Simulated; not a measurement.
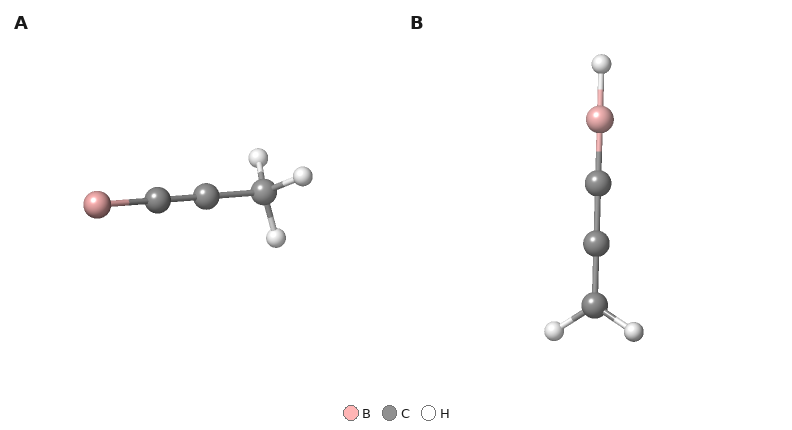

2 stationary structures of one formula. Geometries: PBE0-D4/def2-TZVP. Electronic energies: PBE-D4/def2-TZVPP, without zero-point energy. No frequency run is at hand to confirm each as a minimum. Each is one conformer, not always the lowest.

Rank them by energy, lowest first.

Answer. B is lowest; A lies 149.8 kJ/mol above it.

Run times: two timed runs behind this (PBE-D4/def2-TZVPP; inputs of 7 atoms) needed 1.1 s of wall time each, on 2 threads of Arm Neoverse V2. The hosts were shared, and the program was a development build.
